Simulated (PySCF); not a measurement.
## Electronic structure of C₅H₉FO₂Si in real space

```xyz
18

C     0.2996    2.3944   -0.8621
C    -0.0071    1.1643   -0.5399
C    -0.7059    0.2385    0.3621
O    -2.0900    0.1218    0.2901
C    -2.5522   -1.1519    0.6848
C     0.1585   -0.2765   -0.7863
O     1.3457   -0.9444   -0.5485
Si    2.6156   -0.6281    0.3858
F     2.1746   -0.6135    1.9381
H    -0.1128    3.2361   -0.3299
H     0.9689    2.6113   -1.6791
H    -0.2957    0.1127    1.3653
H    -3.6357   -1.1265    0.5909
H    -2.2780   -1.3646    1.7246
H    -2.1443   -1.9408    0.0434
H    -0.3583   -0.7012   -1.6422
H     3.4089   -1.8142    0.1644
H     3.1995    0.6889    0.2023
```

Geometry: GFN2-xTB.

All numbers below come from PySCF, PBE0/pcSseg-1, SCF density, gas phase, non-relativistic.

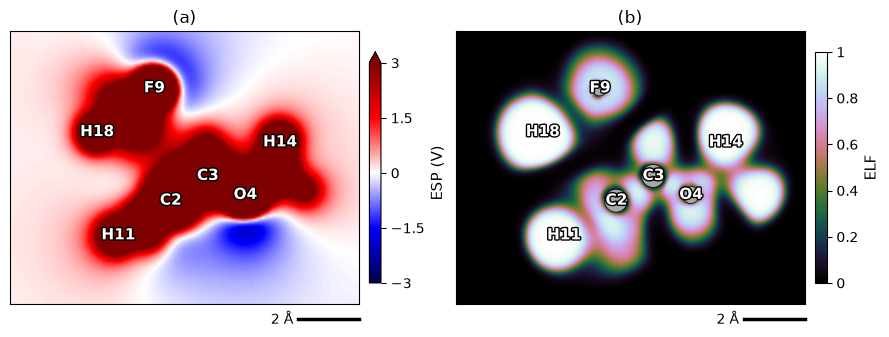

Figure 1. (a) electrostatic potential; (b) ELF on the plane of atoms C2, C3 and O4. Grey discs cover the atomic cores in the ELF map.

> Read the bonding off the picture.

The plane passes through C, O, F and H nuclei. C–O (1.39 Å): the ELF peaks at about 0.90 between the atoms (a polar covalent bond). C–C (1.47 Å): the ELF peaks at about 0.90 between the atoms (a covalent bond). The ELF also peaks beside O4 and F9, away from the bonds: lone-pair regions. In this plane, outside the dense part of the molecule, the potential is most negative (−1.9 V) near O4.

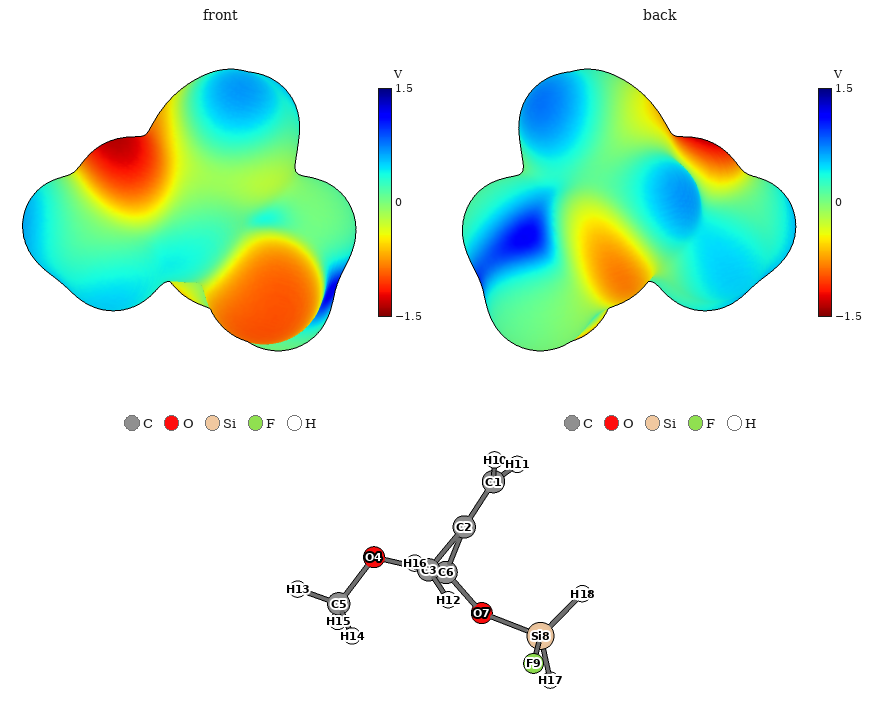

Figure 2. The electrostatic potential painted on the density surface at 0.001 e/bohr³, seen from the front and from behind; red is negative and blue positive. The bare structure is drawn below in the same view.

> Where is the surface potential most negative and most positive?

The most negative region (about −1.3 V, or −30 kcal/mol for a unit charge) lies over O4, the most positive (about +1.1 V, or +25 kcal/mol for a unit charge) over Si8. O4 is a likely acceptor of a hydrogen bond.

> How polar is the molecule by this calculation?

Its dipole moment is 0.96 D.

The PBE0/pcSseg-1 NMR shielding run behind this (18 atoms in its input) took 79 s of wall time on one thread of Arm Neoverse N1, with a peak memory of 0.92 GiB. The host was shared, so the time is rough.
